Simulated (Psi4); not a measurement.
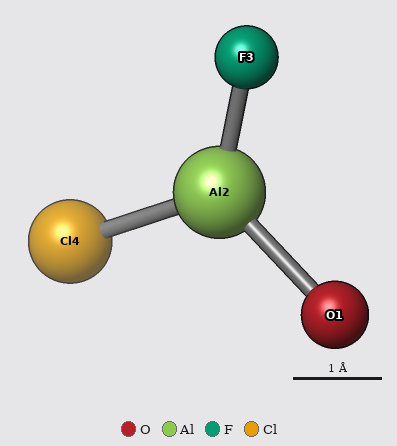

Figure 1. The structure as given in the input (ball-and-stick view, seen at a tilt; atoms are numbered from 1 in the order of the input). Sticks mark near contacts. Bond lengths as drawn: Al–Cl 2.06 Å, Al–F 1.63 Å and Al–O 1.98 Å.

Run report: AlClOF, single-point calculation (part 1 of 2)

The run: single-point calculation of AlClOF, multiplicity 2. Method and program: r2SCAN/def2-SVP, UKS, dispersion D4 (Psi4 1.11).

**The input (alclfo.py)**
```python
import psi4

psi4.set_memory('1600 MB')
psi4.set_num_threads(1)
psi4.core.set_output_file('run.log', False)

with open('alclfo.xyz') as f:
    atoms = ''.join(f.readlines()[2:])
mol = psi4.geometry('0 2\n' + atoms + 'symmetry c1')

psi4.set_options({
    'reference': 'uks',
})

psi4.set_options({'reference': 'uhf', 'stability_analysis': 'follow', 'max_attempts': 5})
psi4.energy("scf/def2-SVP")
psi4.set_options({'reference': 'uks', 'stability_analysis': 'none', 'guess': 'read', 'guess_mix': False})

result = psi4.energy("r2scan-d4/def2-SVP")
print('E =', round(result, 9))
```

**File alclfo.xyz**
```
4
AlClFO
O      1.132992     0.694722     1.486490
Al     0.061900    -0.095200     0.016700
F      0.278100    -1.671200    -0.348900
Cl    -1.277700     1.114400    -0.982900
```

Run on 1 thread of Intel Xeon @ 2.50GHz (Skylake/Cascade Lake), 96 GiB of memory available, shared host.

Command:
```bash
python alclfo.py
```

**The program's output**
```
=> Loading Basis Set <=

    Name: DEF2-SVP
    Role: ORBITAL
    Keyword: BASIS

         ---------------------------------------------------------
                                   SCF
                              UHF Reference
                        1 Threads,   1525 MiB Core
         ---------------------------------------------------------

  ==> Geometry <==

    Molecular point group: c1
    Full point group: C1

    Geometry (in Angstrom), charge = 0, multiplicity = 2:

       Center              X                  Y                   Z               Mass
    ------------   -----------------  -----------------  -----------------  -----------------
         O            1.335212234979     0.532127285675     1.659503349833    15.994914619570
         AL           0.264120234979    -0.257794714325     0.189713349833    26.981538530000
         F            0.480320234979    -1.833794714325    -0.175886650167    18.998403162730
         CL          -1.075479765021     0.951805285675    -0.809886650167    34.968852682000

  Running in c1 symmetry.

  Rotational constants: A =      0.20060  B =      0.10430  C =      0.06862 [cm^-1]
  Rotational constants: A =   6013.92786  B =   3126.81571  C =   2057.21165 [MHz]
  Nuclear repulsion =  180.196417967322390

  Charge       = 0
  Multiplicity = 2
  Electrons    = 47
  Nalpha       = 24
  Nbeta        = 23

  ==> Algorithm <==

  SCF Algorithm Type is DF.
  DIIS enabled.
  MOM disabled.
  Fractional occupation disabled.
  Guess Type is SAD.
  Energy threshold   = 1.00e-06
  Density threshold  = 1.00e-06
  Integral threshold = 1.00e-12

  ==> Primary Basis <==

  Basis Set: DEF2-SVP
    Blend: DEF2-SVP
    Number of shells: 28
    Number of basis functions: 64
    Number of Cartesian functions: 68
    Spherical Harmonics?: true
    Max angular momentum: 2

   => Loading Basis Set <=

    Name: (DEF2-SVP AUX)
    Role: JKFIT
    Keyword: DF_BASIS_SCF

  ==> Integral Setup <==

  DFHelper Memory: AOs need 0.014 GiB; user supplied 1.118 GiB.
  SCF_SUBTYPE=INCORE selected. In-core MEM_DF algorithm will be used.
  Using in-core AOs.

  ==> MemDFJK: Density-Fitted J/K Matrices <==

    J tasked:                   Yes
    K tasked:                   Yes
    wK tasked:                   No
    Memory [MiB]:              1144
    Algorithm:                 Core
    Schwarz Cutoff:           1E-12
    Mask sparsity (%):       5.9570
    Fitting Condition:        1E-10

   => Auxiliary Basis Set <=

  Basis Set: (DEF2-SVP AUX)
    Blend: DEF2-UNIVERSAL-JKFIT
    Number of shells: 126
    Number of basis functions: 410
    Number of Cartesian functions: 496
    Spherical Harmonics?: true
    Max angular momentum: 4

  Minimum eigenvalue in the overlap matrix is 3.3963002299E-02.
  Reciprocal condition number of the overlap matrix is 1.0667999606E-02.
    Using symmetric orthogonalization.

  ==> Pre-Iterations <==

  SCF Guess: Superposition of Atomic Densities via on-the-fly atomic UHF (no occupation information).

   -------------------------
    Irrep   Nso     Nmo
   -------------------------
     A         64      64
   -------------------------
    Total      64      64
   -------------------------

  ==> Iterations <==

                           Total Energy        Delta E     RMS |[F,P]|

   @DF-UHF iter SAD:  -873.96517664673422   -8.73965e+02   0.00000e+00
   @DF-UHF iter   1:  -875.20172684528916   -1.23655e+00   9.36772e-03 ADIIS/DIIS
   @DF-UHF iter   2:  -875.34204554006828   -1.40319e-01   8.29766e-03 ADIIS/DIIS
   @DF-UHF iter   3:  -875.46767015939599   -1.25625e-01   1.17811e-03 ADIIS/DIIS
   @DF-UHF iter   4:  -875.47590239390320   -8.23223e-03   4.38864e-04 ADIIS/DIIS
   @DF-UHF iter   5:  -875.47675770476917   -8.55311e-04   2.18812e-04 ADIIS/DIIS
   @DF-UHF iter   6:  -875.47709220981869   -3.34505e-04   1.45905e-04 ADIIS/DIIS
   @DF-UHF iter   7:  -875.47733627311231   -2.44063e-04   1.06137e-04 ADIIS/DIIS
   @DF-UHF iter   8:  -875.47752482280350   -1.88550e-04   8.07006e-05 DIIS
   @DF-UHF iter   9:  -875.47772835822263   -2.03535e-04   5.21369e-05 DIIS
   @DF-UHF iter  10:  -875.47781937539639   -9.10172e-05   2.75769e-05 DIIS
   @DF-UHF iter  11:  -875.47784152476424   -2.21494e-05   1.59057e-05 DIIS
   @DF-UHF iter  12:  -875.47784841082660   -6.88606e-06   7.10276e-06 DIIS
   @DF-UHF iter  13:  -875.47784953119685   -1.12037e-06   2.23052e-06 DIIS
   @DF-UHF iter  14:  -875.47784960772071   -7.65239e-08   6.61781e-07 DIIS
  Energy and wave function converged.

    Wavefunction stable under totally symmetric rotations.
    Lowest totally symmetric eigenvalue: 0.004565
    Lowest UHF->UHF stability eigenvalues:
       A 0.004565

    Stability analysis over.

  ==> Post-Iterations <==

   @Spin Contamination Metric:   1.027046215E-02
   @S^2 Expected:                7.500000000E-01
   @S^2 Observed:                7.602704622E-01
   @S   Expected:                5.000000000E-01
   @S   Observed:                5.000000000E-01

    Orbital Energies [Eh]
    ---------------------

    Alpha Occupied:

       1A   -104.815231     2A    -58.571353     3A    -26.286138
       4A    -20.602734     5A    -10.579250     6A     -8.053500
       7A     -8.051437     8A     -8.051327     9A     -4.995259
      10A     -3.316515    11A     -3.315569    12A     -3.311879
      13A     -1.552174    14A     -1.279162    15A     -1.110753
      16A     -0.712482    17A     -0.665363    18A     -0.662866
      19A     -0.618150    20A     -0.582590    21A     -0.540561
      22A     -0.527082    23A     -0.500410    24A     -0.496485

    Alpha Virtual:

      25A      0.051431    26A      0.076032    27A      0.183985
      28A      0.193536    29A      0.247980    30A      0.409427
      31A      0.464330    32A      0.483170    33A      0.550603
      34A      0.612716    35A      0.650536    36A      0.729919
      37A      0.792614    38A      0.887452    39A      1.016525
      40A      1.023741    41A      1.064691    42A      1.082213
      43A      1.160122    44A      1.208439    45A      1.208673
      46A      1.237113    47A      1.268320    48A      1.304225
      49A      1.494476    50A      1.543885    51A      1.555326
      52A      1.620418    53A      1.663097    54A      2.024391
      55A      2.926379    56A      2.927476    57A      2.961913
      58A      3.012689    59A      3.198455    60A      3.448997
      61A      3.455254    62A      3.522479    63A      3.558705
      64A      3.852662

    Beta Occupied:

       1A   -104.815266     2A    -58.571944     3A    -26.286237
       4A    -20.561027     5A    -10.579290     6A     -8.053679
       7A     -8.051480     8A     -8.051269     9A     -4.996338
      10A     -3.317131    11A     -3.315906    12A     -3.313478
      13A     -1.552455    14A     -1.115079    15A     -1.104611
      16A     -0.712672    17A     -0.663993    18A     -0.663102
      19A     -0.577325    20A     -0.506269    21A     -0.503888
      22A     -0.486293    23A     -0.471766

    Beta Virtual:

      24A      0.056506    25A      0.076256    26A      0.086124
      27A      0.192538    28A      0.247994    29A      0.261623
      30A      0.407488    31A      0.466417    32A      0.488401
      33A      0.548152    34A      0.611608    35A      0.654670
      36A      0.737589    37A      0.797500    38A      0.889733
      39A      1.016715    40A      1.024185    41A      1.064584
      42A      1.091149    43A      1.191339    44A      1.209354
      45A      1.234551    46A      1.269961    47A      1.293824
      48A      1.414491    49A      1.516232    50A      1.545453
      51A      1.555379    52A      1.635812    53A      1.674343
      54A      2.025382    55A      3.036464    56A      3.048510
      57A      3.049007    58A      3.082082    59A      3.249147
      60A      3.449031    61A      3.455882    62A      3.522314
      63A      3.560726    64A      3.853822

    Final Occupation by Irrep:
              A
    DOCC [    23 ]
    SOCC [     1 ]
    NA   [    24 ]
    NB   [    23 ]

  @DF-UHF Final Energy:  -875.47784960772071

   => Energetics <=

    Nuclear Repulsion Energy =            180.1964179673223896
    One-Electron Energy =               -1573.8798373472714047
    Two-Electron Energy =                 518.2055697722283867
    Total Energy =                       -875.4778496077207137

  UHF NO Occupations:
  HONO-2 :   22  A 1.9990138
  HONO-1 :   23  A 1.9967802
  HONO-0 :   24  A 1.0000000
  LUNO+0 :   25  A 0.0032198
  LUNO+1 :   26  A 0.0009862
  LUNO+2 :   27  A 0.0009238
  LUNO+3 :   28  A 0.0000090

Computation Completed

Properties will be evaluated at   0.000000,   0.000000,   0.000000 [a0]

Properties computed using the SCF density matrix

 Multipole Moments:

 ------------------------------------------------------------------------------------
     Multipole            Electronic (a.u.)      Nuclear  (a.u.)        Total (a.u.)
 ------------------------------------------------------------------------------------

 L = 1.  Multiply by 2.5417464519 to convert [e a0] to [Debye]
 Dipole X            :         -0.6321346            0.2928831           -0.3392516
 Dipole Y            :         -1.1670853            1.1002447           -0.0668406
 Dipole Z            :         -1.1349304            0.7393505           -0.3955799
 Magnitude           :                                                    0.5253977

 ------------------------------------------------------------------------------------

	total time  =          2 seconds =       0.03 minutes

   => Loading Basis Set <=

    Name: DEF2-SVP
    Role: ORBITAL
    Keyword: BASIS

   => R2SCAN-D4(BJ,EEQ)ATM: Empirical Dispersion <=

        a1 =       0.515592
        a2 =       5.773429
       alp =      16.000000
        s6 =       1.000000
        s8 =       0.601875
        s9 =       1.000000
        ga =       3.000000
        gc =       2.000000
        wf =       6.000000

         ---------------------------------------------------------
                                   SCF
                              UKS Reference
                        1 Threads,   1525 MiB Core
         ---------------------------------------------------------

  ==> Geometry <==

    Molecular point group: c1
    Full point group: C1
```

Cost: the Psi4 run behind this (4 atoms in its input) took 12 s (wall time) on one thread of Intel Xeon Platinum 8259CL (Skylake/Cascade Lake). The machine was shared with other jobs, which can slow a run.
